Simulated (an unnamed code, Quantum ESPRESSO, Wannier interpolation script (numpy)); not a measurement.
## Berry curvature and Hall response of 1 ML Fe on Ir(001), 1 substrate layers

How large a transverse current does the Berry curvature of 1 ML Fe on Ir(001), 1 substrate layers drive, and how does it follow the filling?

Method: PBE, plane waves, spinors with spin–orbit coupling; Wannier interpolation on the unnamed code's states.

## 1. The starting structure

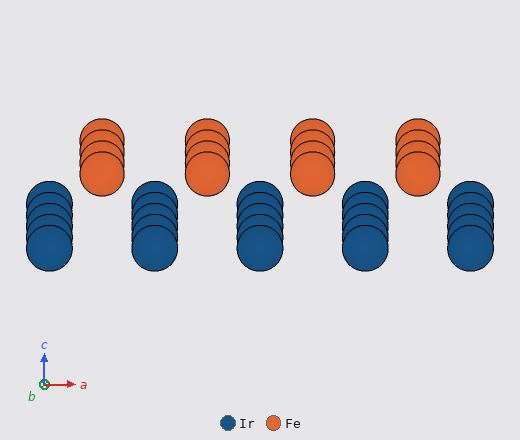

Start, viewed nearly edge on; iridium blue, iron orange. 4×4×1 cells are drawn. Some periodic images of atoms are drawn too.

The cell holds 2 atoms: 1 Ir and 1 Fe. Its edges and angles: a = 2.709 Å, b = 2.709 Å, c = 15.779 Å, α = 90.0°, β = 90.0°, γ = 90.0°. pseudomorphic film on a typed substrate lattice, hard-sphere layer spacings, unrelaxed, 14 A of vacuum. Vacuum lies along c.

Structure file:

```cif
data_structure
_symmetry_space_group_name_H-M 'P 1'
_symmetry_Int_Tables_number 1
_cell_length_a 2.7091
_cell_length_b 2.7091
_cell_length_c 15.7794
_cell_angle_alpha 90.000
_cell_angle_beta 90.000
_cell_angle_gamma 90.000
_cell_volume 115.81
loop_
_atom_site_label
_atom_site_type_symbol
_atom_site_fract_x
_atom_site_fract_y
_atom_site_fract_z
_atom_site_occupancy
Ir1 Ir 0.00000 0.00000 0.44362 1
Fe2 Fe 0.50000 0.50000 0.55638 1
```

 

## 2. Self-consistent run

Anomalous and spin Hall currents need spin–orbit coupling here, so the states are spinors from the start. The run fixes the density and the energy scale for the windows of the Wannier step. With the coupling on, the direction of the moments lowers the symmetry and decides which components may be finite. A path through the zone is solved too, as a test for the model.

Starting order: parallel moments, majority spin along (0.00, 0.00, 1.00).

Input file input.yaml:

```yaml
crystal:
  lattice:
    - [2.709068, 0.0, 0.0]
    - [0.0, 2.709068, 0.0]
    - [0.0, 0.0, 15.7794]
  atoms:
    - { symbol: Ir, position: [0.0, 0.0, 0.443616] }
    - { symbol: Fe, position: [0.5, 0.5, 0.556384], spin: 2.8, spin_axis: [0.0, 0.0, 1.0] }
kpoints:
  mp_grid: { grid: [12, 12, 1] }
  band_path:
    path: [[0.0, 0.0, 0.0], [0.0, 0.5, 0.0], [0.5, 0.5, 0.0], [0.0, 0.0, 0.0]]
    npoints: 15
scf:
  occupations: { method: fermi_dirac, width: 0.05 }
  n_extra_bands: 21
  max_iter: 120
hamiltonian:
  xc: pbe
  pseudopotentials: { kind: nc_fr }
magnetization:
  noncollinear: true
  spin_orbit: true
basis:
  ecutwfc: 980.0
output:
  write_bands: true
  eigenvalues: true
checkpoint:
  write: ck
```

Command:

```console
> dft run input.yaml --threads 2 --pin off --max-ram 6144MiB --backend cpu --events-out ev --progress --plain --runs-dir out
```

Numbers of over 12 decimals in the logs are rounded to 6 here.

The log of the run:

```text
Warning: basis.ecutwfc = 980 eV is below the records' recommended 1224.512381 eV, and the density's cutoff is lower with it unless basis.ecutrho_ratio is high enough to keep the records' density cutoff: compare with a run at a higher cutoff
scf.n_extra_bands = 21 over 33 filled bands (N_el = 33.0): the run solves 54 bands
Engine: dft, aarch64-unknown-linux-gnu
Pseudopotentials: kind: nc_fr
Pseudopotential: Ir, nc_fr, valence charge 17, recommended cutoff 925.187132 eV (normal), Ir.nc_fr.paw (PseudoDojo's, or run here from an input of PseudoDojo's: the run reads no file of this project's for it)
Pseudopotential: Fe, nc_fr, valence charge 16, recommended cutoff 1224.512381 eV (normal), Fe.nc_fr.paw (PseudoDojo's, or run here from an input of PseudoDojo's: the run reads no file of this project's for it)
Functional definition: PBE
  parameter kappa = 0.804
  parameter beta = 0.066725
  exchange = pbe_x(kappa = kappa, mu = beta*pi^2/3)
  correlation = pbe_c(beta = beta)
Crystal: 2 atoms, lattice volume = 115.806 Å³
Basis set: ecut = 980 eV, 8041 PW (Γ)
Bands: 54, of which v1, the nominal top of the filled ones, is band 33 counted from 1 (32 counted from 0)
Symmetry: 4 space group operations + 4 with time reversal
Magnetic group: BNS 99.167 (UNI 827), of the structure as read, at distance tolerance 4.9e-5 Å
k-points: 28 of 144 (time reversal used)
Projection manifold: j_resolved (fully-relativistic pseudo-atomic orbitals)
Non-local potential: Ir, projectors of the file, l = 0: 2, l = 1: 4, l = 2: 4, l = 3: 4
Non-local potential: Fe, projectors of the file, l = 0: 2, l = 1: 4, l = 2: 4
Initial density: superposition of atomic densities (neutral atoms: chi_scale 0, normalization atom)
Starting moments: Σ|m| = 2.8 μB on 1 of 2 sites
Initial wavefunctions: pseudopotential atomic-orbital guess
Functional: x = pbe(κ = 0.804, μ = 0.219515), c = pbe(β = 0.066725)
SCF iter   1: F=—  HF=-6547.567842 eV  |F-HF|=—  |Δ(HF+E_count)|=         —  Δρ=5.94e-2  dr2=8.83e0  dr2_m=9.37e-1  ethr=3.10e-3  |M|=2.63e0 ∫|m|=2.69e0 μB  |m|>n=1.3e-1 m-floor=1.3e-1 τ_xc=0.0e0 mc-row=1.3e-1  β_m=0.30  ⟨swp⟩=13.5  Hψ=12127  notcnv=0  defer=156
preconditioner: auto → none  [metal: Δε(μ)=0.026 eV  Ē_g=9.795 eV  σ=0.050 eV  W_gap=0.13  n_scr=10 (ndim 8)  ℏωp=14.2 eV  f_vac=0.636  D(μ)=3.34/eV (n_scr^D=10)  sad-step TF]
SCF iter   2: F=—  HF=-6547.534007 eV  |F-HF|=—  |Δ(HF+E_count)|=   3.38e-2  Δρ=6.20e-2  dr2=1.19e1  dr2_m=1.02e0  ethr=3.10e-3  |M|=3.72e0 ∫|m|=3.76e0 μB  |m|>n=7.4e-2 m-floor=7.6e-2 τ_xc=4.5e-3 mc-row=7.6e-2 uncertified=107  β_m=1.00  ⟨swp⟩=3.6  Hψ=2982  notcnv=0  defer=273
SCF iter   3: F=—  HF=-6547.280524 eV  |F-HF|=—  |Δ(HF+E_count)|=   2.53e-1  Δρ=4.83e-2  dr2=1.24e1  dr2_m=5.47e-1  ethr=3.10e-3  |M|=2.72e0 ∫|m|=2.95e0 μB  |m|>n=8.7e-2 m-floor=8.7e-2 τ_xc=1.3e-2 mc-row=8.7e-2 uncertified=348  β_m=0.30  ⟨swp⟩=4.7  Hψ=3488  notcnv=0  defer=302
SCF iter   4: F=—  HF=-6546.985055 eV  |F-HF|=—  |Δ(HF+E_count)|=   2.95e-1  Δρ=2.48e-2  dr2=3.33e0  dr2_m=1.17e-1  ethr=3.10e-3  |M|=3.73e0 ∫|m|=3.83e0 μB  |m|>n=7.2e-2 m-floor=8.2e-2 τ_xc=1.4e-2 mc-row=8.2e-2 uncertified=536  β_m=1.00  ⟨swp⟩=2.8  Hψ=2212  notcnv=0  defer=283
SCF iter   5: F=—  HF=-6546.853820 eV  |F-HF|=—  |Δ(HF+E_count)|=   1.31e-1  Δρ=9.50e-3  dr2=6.48e-2  dr2_m=2.45e-2  ethr=3.10e-3  |M|=3.54e0 ∫|m|=3.67e0 μB  |m|>n=5.7e-2 m-floor=5.8e-2 τ_xc=1.9e-2 mc-row=5.8e-2 uncertified=35  β_m=0.30  ⟨swp⟩=2.1  Hψ=1640  notcnv=0  defer=285
SCF iter   6: F=—  HF=-6546.867639 eV  |F-HF|=—  |Δ(HF+E_count)|=   1.38e-2  Δρ=1.62e-2  dr2=4.11e-1  dr2_m=7.03e-2  ethr=1.96e-4  |M|=3.33e0 ∫|m|=3.49e0 μB  |m|>n=2.2e-2 m-floor=2.5e-2 τ_xc=2.1e-2 mc-row=2.5e-2 uncertified=5729  β_m=0.30  ⟨swp⟩=3.1  Hψ=2407  notcnv=0  defer=297
SCF iter   7: F=—  HF=-6546.864248 eV  |F-HF|=—  |Δ(HF+E_count)|=   3.39e-3  Δρ=4.14e-3  dr2=3.39e-2  dr2_m=4.80e-3  ethr=1.96e-4  |M|=3.47e0 ∫|m|=3.62e0 μB  |m|>n=2.8e-2 m-floor=5.5e-2 τ_xc=2.4e-2 mc-row=5.5e-2 uncertified=10137  β_m=1.00  ⟨swp⟩=2.3  Hψ=1624  notcnv=0  defer=297
SCF iter   8: F=—  HF=-6546.868774 eV  |F-HF|=—  |Δ(HF+E_count)|=   4.53e-3  Δρ=4.71e-3  dr2=1.33e-2  dr2_m=6.12e-3  ethr=1.03e-4  |M|=3.37e0 ∫|m|=3.54e0 μB  |m|>n=6.9e-6 m-floor=1.4e-5 τ_xc=2.6e-2 mc-row=1.4e-5 uncertified=275  β_m=0.30  ⟨swp⟩=2.1  Hψ=1634  notcnv=0  defer=295
SCF iter   9: F=—  HF=-6546.869303 eV  |F-HF|=—  |Δ(HF+E_count)|=   5.28e-4  Δρ=3.06e-3  dr2=1.38e-3  dr2_m=2.63e-3  ethr=4.04e-5  |M|=3.38e0 ∫|m|=3.55e0 μB  |m|>n=3.8e-3 m-floor=3.8e-3 τ_xc=2.8e-2 mc-row=3.8e-3 uncertified=20621  β_m=1.00  ⟨swp⟩=1.5  Hψ=1366  notcnv=0  defer=295
SCF iter  10: F=—  HF=-6546.871218 eV  |F-HF|=—  |Δ(HF+E_count)|=   1.92e-3  Δρ=2.67e-3  dr2=2.65e-2  dr2_m=1.88e-3  ethr=4.17e-6  |M|=3.32e0 ∫|m|=3.50e0 μB  |m|>n=0.0e0 m-floor=0.0e0 τ_xc=3.0e-2 mc-row=0.0e0 uncertified=30204  β_m=0.30  ⟨swp⟩=2.2  Hψ=2054  notcnv=0  defer=295
[...]
spin-set hold released at iteration 11 (site moments contracting): the magnetisation degrees of freedom join the quasi-Newton model from the next iteration; the mixer history was flushed
[...]
SCF iter  13: F=—  HF=-6546.870556 eV  |F-HF|=—  |Δ(HF+E_count)|=   3.59e-2  Δρ=7.82e-4  dr2=7.22e-4  dr2_m=1.94e-4  ethr=4.17e-6  |M|=3.34e0 ∫|m|=3.52e0 μB  |m|>n=3.6e-2 m-floor=3.6e-2 τ_xc=3.2e-2 mc-row=3.6e-2 uncertified=20198  β_m=0.24  ⟨swp⟩=3.4  Hψ=3185  notcnv=0  defer=296
SCF iter  14: F=—  HF=-6546.870636 eV  |F-HF|=—  |Δ(HF+E_count)|=   7.99e-5  Δρ=4.99e-4  dr2=2.94e-4  dr2_m=9.57e-5  ethr=2.19e-6  |M|=3.34e0 ∫|m|=3.52e0 μB  |m|>n=3.3e-3 m-floor=3.6e-3 τ_xc=3.5e-2 mc-row=3.6e-3 uncertified=19558  β_m=0.17  ⟨swp⟩=1.1  Hψ=1296  notcnv=0  defer=296
SCF iter  15: F=—  HF=-6546.870669 eV  |F-HF|=—  |Δ(HF+E_count)|=   3.32e-5  Δρ=3.31e-4  dr2=1.48e-4  dr2_m=3.70e-5  ethr=8.92e-7  |M|=3.33e0 ∫|m|=3.52e0 μB  |m|>n=0.0e0 m-floor=0.0e0 τ_xc=3.8e-2 mc-row=0.0e0 uncertified=1979  β_m=0.31  ⟨swp⟩=2.8  Hψ=1902  notcnv=0  defer=296
SCF iter  16: F=—  HF=-6546.870695 eV  |F-HF|=—  |Δ(HF+E_count)|=   2.54e-5  Δρ=1.66e-4  dr2=1.09e-5  dr2_m=8.53e-6  ethr=4.49e-7  |M|=3.33e0 ∫|m|=3.51e0 μB  |m|>n=5.9e-4 m-floor=6.4e-4 τ_xc=4.0e-2 mc-row=6.4e-4 uncertified=12833  β_m=0.36  ⟨swp⟩=1.9  Hψ=1359  notcnv=0  defer=296
SCF iter  17: F=—  HF=-6546.871219 eV  |F-HF|=—  |Δ(HF+E_count)|=   5.25e-4  Δρ=1.25e-4  dr2=4.75e-6  dr2_m=4.73e-6  ethr=3.29e-8  |M|=3.33e0 ∫|m|=3.51e0 μB  |m|>n=3.4e-5 m-floor=6.9e-5 τ_xc=4.1e-2 mc-row=6.9e-5 uncertified=11353  β_m=0.41  ⟨swp⟩=2.8  Hψ=2348  notcnv=0  defer=296
SCF iter  18: F=—  HF=-6546.871223 eV  |F-HF|=—  |Δ(HF+E_count)|=   4.03e-6  Δρ=8.19e-5  dr2=5.40e-6  dr2_m=2.02e-6  ethr=1.44e-8  |M|=3.32e0 ∫|m|=3.51e0 μB  |m|>n=0.0e0 m-floor=0.0e0 τ_xc=4.1e-2 mc-row=0.0e0 uncertified=5326  β_m=0.51  ⟨swp⟩=2.2  Hψ=2116  notcnv=0  defer=296
SCF iter  19: F=—  HF=-6546.871225 eV  |F-HF|=—  |Δ(HF+E_count)|=   1.26e-6  Δρ=3.89e-5  dr2=1.95e-6  dr2_m=5.05e-7  ethr=1.44e-8  |M|=3.32e0 ∫|m|=3.51e0 μB  |m|>n=0.0e0 m-floor=0.0e0 τ_xc=4.2e-2 mc-row=0.0e0 uncertified=982  β_m=0.55  ⟨swp⟩=2.4  Hψ=1737  notcnv=0  defer=296
SCF iter  20: F=—  HF=-6546.871225 eV  |F-HF|=—  |Δ(HF+E_count)|=   1.85e-7  Δρ=9.27e-6  dr2=1.83e-8  dr2_m=4.94e-8  ethr=3.03e-10  |M|=3.32e0 ∫|m|=3.51e0 μB  |m|>n=0.0e0 m-floor=0.0e0 τ_xc=4.1e-2 mc-row=0.0e0 uncertified=1493  β_m=0.74  ⟨swp⟩=15.8  Hψ=9920  notcnv=0
SCF iter  21: F=—  HF=-6546.871225 eV  |F-HF|=—  |Δ(HF+E_count)|=   4.28e-8  Δρ=7.45e-6  dr2=2.30e-7  dr2_m=2.07e-8  ethr=5.54e-11  |M|=3.32e0 ∫|m|=3.51e0 μB  |m|>n=0.0e0 m-floor=0.0e0 τ_xc=4.1e-2 mc-row=0.0e0 uncertified=1023  β_m=0.76  ⟨swp⟩=5.5  Hψ=4690  notcnv=0  recentre
SCF iter  22: F=-6546.871225 eV  HF=-6546.871225 eV  |F-HF|=3.06e-8  |Δ(HF+E_count)|=   2.97e-9  Δρ=2.93e-6  dr2=3.26e-8  dr2_m=3.11e-9  ethr=5.54e-11  |M|=3.32e0 ∫|m|=3.51e0 μB  |m|>n=0.0e0 m-floor=0.0e0 τ_xc=4.1e-2 mc-row=0.0e0 uncertified=912  ⟨swp⟩=3.3  Hψ=5480  notcnv=0
SCF 1 converged in 22 iterations: F = -6546.871225 eV  dr2 = 3.26e-8
NSCF: frozen V_eff on 46 k-points
SCF converged after 22 iterations
Magnetization: |M| = 3.3207 μB,  M = (+0.0000, -0.0000, +3.3207) μB
Absolute magnetization: 3.5086 μB (∫|m|)
  site 0: m = (+0.0000, -0.0000, +0.2049) μB, |m| = 0.2049 μB  (R = 1.08 Å)
  site 1: m = (-0.0000, +0.0000, +2.9999) μB, |m| = 2.9999 μB  (R = 1.08 Å)
Free energy (F): -6546.871225 eV
Harris-Foulkes:  -6546.871225 eV  (|F-HF|=3.06e-8)
Internal energy: -6546.840987 eV  (E = F + TS)
E sigma→0 (E₀):  -6546.856106 eV
Entropy (-TS):   -0.030238 eV (-15.119 meV/atom)
Fermi energy:    1.351810 eV
--- Per-component energies (eV) ---
  E_band       = -976.649420
  E_kinetic    = 2442.552678
  E_local      = -26533.391645  (includes V_loc(G=0)·N_el)
  E_nonlocal   = -35.721464
  E_hartree    = 12027.741954
  E_xc         = -1077.203059
  E_vxc        = -905.576168  (∫ρ·V_xc dr)
  E_ewald      = 6629.180549
  E_smearing   = -0.030238  (= −TS)
  E_closure    = -0.000000  (closes the sum)
  Σ components = -6546.871225   (vs F -6546.871225, Δ=0.00e0)
--- Band table (eV; the first three rows and the last of 28) ---
  k-point 0: bands = [... 29 lower, 0.2917, 0.4467, 0.6232, 1.2014, 1.4306, 1.6979, 2.2364, 2.2371, ... 17 higher]
  k-point 1: bands = [... 29 lower, 0.3111, 0.4873, 0.6997, 1.0858, 1.3581, 1.6930, 1.9878, 2.1046, ... 17 higher]
  k-point 2: bands = [... 29 lower, 0.3977, 0.5818, 0.7391, 1.0858, 1.3319, 1.5721, 1.7732, 1.8280, ... 17 higher]
  k-point 27: bands = [... 29 lower, 1.7497, 1.7914, 2.4088, 2.7027, 3.1828, 3.8263, 3.9951, 4.9775, ... 17 higher]
```

Elapsed: 6.9 min, on 2 threads of Arm Neoverse N1, shared host; peak memory 1.4 GiB; 13 min of CPU time.

Reading the cycles: dr2 is the Hartree energy of the density residual (eV), the measure of convergence; HF is the Harris–Foulkes estimate of the energy, which meets the free energy F at convergence.

Read from the output:

- Fermi energy: 1.352 eV
- magnetization: 3.321 μB

Spin moment about the atom, smooth weight 0.5 Å wide by atom:

```csv
atom,x (μB),y (μB),z (μB),size
Ir1,0.00,0.00,0.20,0.20
Fe2,0.00,0.00,2.85,2.85
```

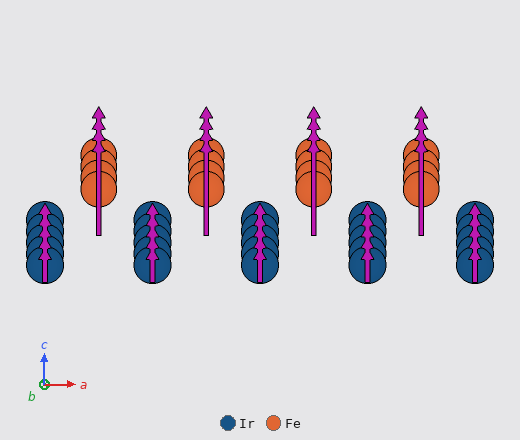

Spin moment about the atom, smooth weight 0.5 Å wide as arrows, the longest 2.85 μB. Each arrow also spans its atom, so small moments look longer than they are. 4×4×1 cells are drawn. Some periodic images of atoms are drawn too.

The run ends ferromagnetic, in the typed pattern.

The cutoff lies under the one recommended for these potentials, to save time; total energies need not be converged at it.

## 3. Overlaps and projections

The dense sums are done on a tight-binding model made from this coarse mesh. The frozen window covers the Fermi energy, where the model has to be best; the outer window reaches high to give the trial orbitals states to project on.

Trial orbitals: Ir 6s, Ir 6p, Ir 5d, Fe 4s, Fe 4p and Fe 3d (36 spinor functions). The windows are counted from the Fermi energy of the run before: outer to 38.0 eV above it, frozen to 3.0 eV.

input.yaml, the sections that differ from step 2:

```yaml
kpoints:
  mp_grid: { grid: [12, 12, 1] }
checkpoint:
  read: ck
  post_process_only: true
output:
  wannier:
    kmesh: [5, 5, 1]
    projections:
      - { species: Ir, l: s, shell: 6 }
      - { species: Ir, l: p, shell: 6 }
      - { species: Ir, l: d, shell: 5 }
      - { species: Fe, l: s, shell: 4 }
      - { species: Fe, l: p, shell: 4 }
      - { species: Fe, l: d, shell: 3 }
    seedname: w
    disentanglement:
      window: [-6.59, 39.35]
      frozen_window: [-6.59, 4.35]
      conv_tol: 1.0e-07
      mix: 0.5
    minimise: true
    conv_tol: 1.0e-05
    max_iter: 1500
    write_tb: true
    ahc: { kmesh: [20, 20, 1], sigma_tolerance_s_per_cm: 25.0 }
# crystal, scf, hamiltonian, magnetization, basis: as in step 2
```

The log of the run:

```text
[...]
Ir: the file doesn't list 6p, so it is added from the neutral free atom
Fe: the file doesn't list 4p, so it is added from the neutral free atom
[...]
Crystal: 2 atoms, lattice volume = 115.806 Å³
Basis set: ecut = 980 eV, 8041 PW (Γ)
Bands: 54, of which v1, the nominal top of the filled ones, is band 33 counted from 1 (32 counted from 0)
Symmetry: 4 space group operations + 4 with time reversal
[...]
k-points: 28 of 144 (time reversal used)
Projection manifold: j_resolved (fully-relativistic pseudo-atomic orbitals)
[...]
Stability of the state it starts from, as read at its close in the noncollinear treatment: not read negative (Ritz values of 1 − χ₀K, real part plus size of imaginary part, from 0.39 to 0.42, by its mixing steps under the symmetry group of the SCF that read it)
Starting moments: Σ|m| = 2.8 μB on 1 of 2 sites; this step starts from the density that it was given
[...]
NSCF: frozen V_eff on 28 k-points
SCF 1: post-processed at a frozen density
[...]
the Wannier pass solved 8 of the 25 points of its mesh, and has the states at the others by symmetry: states obtained by the crystal's operations at points that were solved too leave a residual of 2.30e-13 eV (read by the count's bands and the next), within 1.11e-5 eV
[...]
post-processed at a frozen density (a non-self-consistent diagonalisation pass)
Frozen density: held to its close (this run's Kohn–Sham map moves it by 1.000 times the closing residual that it is held to, a close tighter than 2.5e-8 e/Å³ being held as that figure; up to 4 times is held)
Magnetization: |M| = 3.3207 μB,  M = (+0.0000, +0.0000, +3.3207) μB
Absolute magnetization: 3.5086 μB (∫|m|)
  site 0: m = (+0.0000, +0.0000, +0.2049) μB, |m| = 0.2049 μB  (R = 1.08 Å)
  site 1: m = (-0.0000, -0.0000, +2.9999) μB, |m| = 2.9999 μB  (R = 1.08 Å)
Free energy (F): -6546.871225 eV
[...]
Internal energy: -6546.840987 eV  (E = F + TS)
E sigma→0 (E₀):  -6546.856106 eV
Entropy (-TS):   -0.030238 eV (-15.119 meV/atom)
Fermi energy:    1.351810 eV
[...]
--- Band table (eV; the first three rows and the last of 28) ---
  k-point 0: bands = [... 29 lower, 0.2917, 0.4467, 0.6232, 1.2014, 1.4306, 1.6979, 2.2364, 2.2371, ... 17 higher]
  k-point 1: bands = [... 29 lower, 0.3111, 0.4873, 0.6997, 1.0858, 1.3581, 1.6930, 1.9878, 2.1046, ... 17 higher]
  k-point 2: bands = [... 29 lower, 0.3977, 0.5818, 0.7391, 1.0858, 1.3319, 1.5721, 1.7732, 1.8280, ... 17 higher]
  k-point 27: bands = [... 29 lower, 1.7497, 1.7914, 2.4088, 2.7027, 3.1828, 3.8263, 3.9951, 4.9775, ... 17 higher]
Wannier search: line search 1 of at most 1500: gauge-dependent spread (as the search counts it) 26.2160294 Å², largest recent change 1.1e1 Å² and fall left 4.1e0 Å² against conv_tol 1.0e-5 Å², 0 stops escaped
WARN: <dir> 192 periodic images of 192 elements of H(R) lie 4.88e-4 to 1.95e-3 Å beyond their element's nearest image, near the 9.77e-4 Å window within which an element is shared among its images; whether they share it moves the interpolated H(k) by 1.7e-2 eV (Frobenius norm, root mean square over the Brillouin zone); at the model's own mesh points H(k) does not change
```

Elapsed: 16 min, on 2 threads; peak memory 2.2 GiB; 32 min of CPU time.

Read from the output:

```
gauge-invariant spread                         : 28.54 Å²
total spread                                   : 33.44 Å²
line searches of the spread                    : 75
subspace iterations                            : 1305
mean miss of frozen states between mesh points : 0.01157 eV
```

w.ahc.toml

```text
mesh = [20, 20, 1]
sigma_tolerance_s_per_cm = 25.0
# the errors of sigma are of its sum over the zone: they say nothing of the Wannier model that is summed
dis_n_iter = 1305
dis_converged = true
minimise_n_iter = 75
minimise_converged = true
minimise_end = "settled"
b_vectors_match_mmn = true
fermi_source = "both-meshes"

[[fermi]]
fermi_ev = 1.3520
sigma_source = "wannier-interpolation"
sigma_s_per_cm = [0.2326, 0.2757, -291.7002]

[fermi.scan]
fermi_ev = 1.3520
bz_sum = "stratified"
sigma_s_per_cm = [0.2326, 0.2757, -291.7002]
sigma_error_s_per_cm = [1.1152, 0.9715, 10.5857]
stratified_sigma_s_per_cm = [0.2326, 0.2757, -291.7002]
stratified_standard_error_s_per_cm = [1.1152, 0.9715, 10.5857]
near_crossing_error_s_per_cm = 23.5170
filled_states_min_max = [13, 19]
cells_refined = 54

[fermi.scan.terms_ang2]
omega_bar = [0.0024, -0.0021, 0.0127]
d_a = [-0.0035, 0.0008, 0.0167]
d_d = [0.0000, 0.0000, 1.3581]
```

(Continued in part 2 of 2.)

[Logs and program files are shortened in this print: banners, set-up blocks, solver, clock and traceback lines can be left out without a mark of their own.]

[Logs are printed without paths, hosts, clocks, repeated set-up lines and the standing remarks that a program may print on its own settings, such as how far it seeks lower states.]

[Hosts, paths, dates, database ids (printed as entryN), source tags and the programs' standing remarks are cut or masked in the printed files.]

[Where a cell is said to come from a database of computed structures, the database is the Materials Project.]

[Lattice constants of own cells that a recipe calls measured were typed without a cited source.]

[This study's Quantum ESPRESSO runs used version 7.5.]
